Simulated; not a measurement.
# Calculations on CH$_{6}$N$_{2}$Si

**1. Relaxation**

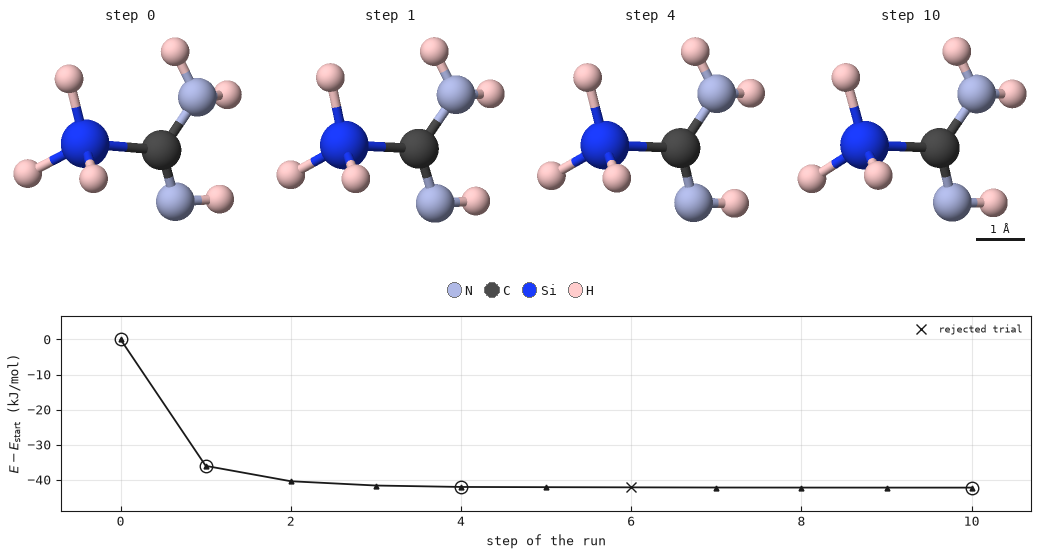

Frames of a relaxation of CH6N2Si, marked on the history of the run. A ball-and-stick model, seen at a tilt.

The run was meant to prepare an end point of a later path (torsion) calculation, from a guessed geometry; whether the relaxed structure still is that end point isn't judged here.

The calculation used RHF/def2-SVP.

Input
```yaml
crystal:
  periodic: [false, false, false]
  atoms:
    - { symbol: "N", position_ang: [-1.3043, 1.0474, 0.0333] }
    - { symbol: C, position_ang: [-0.2628, 0.4228, -0.1373] }
    - { symbol: "N", position_ang: [0.8157, 0.9675, -0.7397] }
    - { symbol: Si, position_ang: [-0.1449, -1.3809, 0.495] }
    - { symbol: H, position_ang: [-1.2512, 2.0202, -0.3983] }
    - { symbol: H, position_ang: [0.9095, 1.9924, -0.7582] }
    - { symbol: H, position_ang: [1.7705, 0.5175, -0.5541] }
    - { symbol: H, position_ang: [-1.0027, -2.2822, -0.3551] }
    - { symbol: H, position_ang: [1.1951, -1.858, 0.4721] }
    - { symbol: H, position_ang: [-0.6418, -1.4979, 1.9452] }
basis:
  gaussian: { orbitals: def2-SVP }
hamiltonian:
  xc: hf
relax:
  f_tol: 0.015
  max_steps: 40
output:
  orbitals: {}
```

Launched with:
```bash
dft run input.yaml --threads 1 --pin off --max-ram 2048MiB --backend cpu --events-out ev --progress --plain --runs-dir out
```

Describe the path.

Over 9 accepted moves (10 points after the start) the energy falls by 42.2 kJ/mol. Largest force component: 4.9 eV/Å at the start, 0.012 eV/Å at the end. The line search rejected the trial step at point 6 of the run, counted from 0. The atom that moves furthest after the best rigid fit is H6 (0.18 Å). By element the largest moves are H 0.18 Å, C 0.08 Å, N 0.07 Å, Si 0.04 Å. Some distances before and after: N3–H7 1.072 → 0.998 Å, Si4–H9 1.423 → 1.487 Å, Si4–H10 1.537 → 1.475 Å, N1–H5 1.066 → 1.012 Å. Bond angles that change, for instance: H6–N3–H7 109.9° → 115.0°, N1–C2–Si4 119.1° → 114.6°, N1–C2–N3 122.3° → 126.2°. From step 0 to 1: H6 moves most (0.12 Å), energy −36.0 kJ/mol. From step 1 to 4: H9 moves most (0.06 Å), energy −6.01 kJ/mol. From step 4 to 10: H atoms move most (0.07 Å), energy −0.19 kJ/mol.

**2. Relaxation**

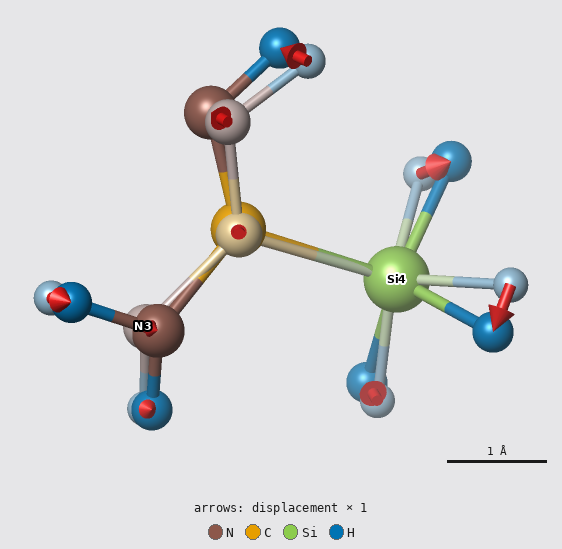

A relaxation of CH6N2Si. The starting structure is drawn faded, the final one solid; red arrows show the displacements, at their true length. The two geometries are superimposed by the best rigid fit.

Style: ball-and-stick. Shown at a tilt.

The run was meant to prepare an end point of a later path (torsion) calculation, from a guessed geometry; whether the relaxed structure still is that end point isn't judged here.

Level of theory: RHF/def2-SVP. Set-up: no spin polarisation; force threshold 0.015 eV/Å; at most 40 steps.

### Atoms of which element are displaced furthest, and by how much?

Hydrogen: up to 0.52 Å, against 0.31 Å for nitrogen.

### What happened in the run?

The energy falls by 10.8 kcal/mol in 13 geometry steps. Largest force component: 3.9 eV/Å at the start, 0.0082 eV/Å at the end. The largest moves after the best rigid fit, 0.52 Å, are those of H atoms. By element the largest moves are H 0.52 Å, N 0.31 Å, C 0.13 Å, Si 0.05 Å. Near-neighbour distances that change, for instance: H–N 1.072 → 0.999 Å, H–Si 1.423 → 1.483 Å, H–Si 1.537 → 1.479 Å, C–N 1.226 → 1.261 Å. Among the angles between lasting bonds that change: N–C–Si 119.1° → 124.0°, H–N–H 109.9° → 114.2°, C–N–H 118.9° → 114.7°. Among other motions, groups turn about C–Si by about 30°. The run took 32 s on 1 thread of Intel(R) Xeon(R) Platinum 8259CL CPU @ 2.50GHz (Skylake/Cascade Lake), on a shared host, peak memory 0.17 GiB.

**3. Path**

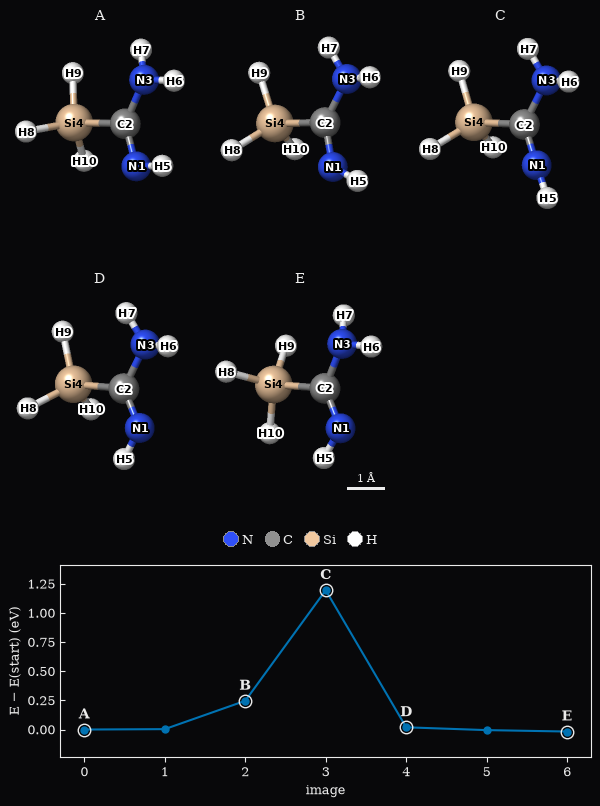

NEB run on CH₆N₂Si. Images are numbered from 0 (start) to 6 (end). Frames A to E are images 0, 2, 3, 4, 6. The picture is a ball-and-stick view, seen from a free direction.

These are results of RHF/def2-SVP, not measurements. Set-up: 5 movable images; climbing image; force threshold 0.05 eV/Å; iteration limit 60; starting path by image-dependent pair potential.

Read off the barrier and say what moves.

The highest point, image 3, lies 1.20 eV above the start and 1.21 eV above the end; the end is at −0.02 eV relative to the start. The motion is an in-plane inversion: the angle C2–N1–H5 opens from 113° to 177° on the way and closes on the other side (112° at the end). No bond forms or breaks between the ends. Among the angles between lasting bonds that change up to the highest image: C2–N1–H5 113.0° → 177.0°, N1–C2–Si4 114.6° → 118.0°. The band converged in 25 iterations. The largest component of the band force went from 4 to 0.039 eV/Å. The climbing image converged on the top of the path. Its vibrational analysis gives one imaginary mode (1193i cm⁻¹), as a transition state must have.

The run took 4 min on 1 thread of Intel(R) Xeon(R) Platinum 8259CL CPU @ 2.50GHz (Skylake/Cascade Lake), on a shared host, peak memory 0.18 GiB.
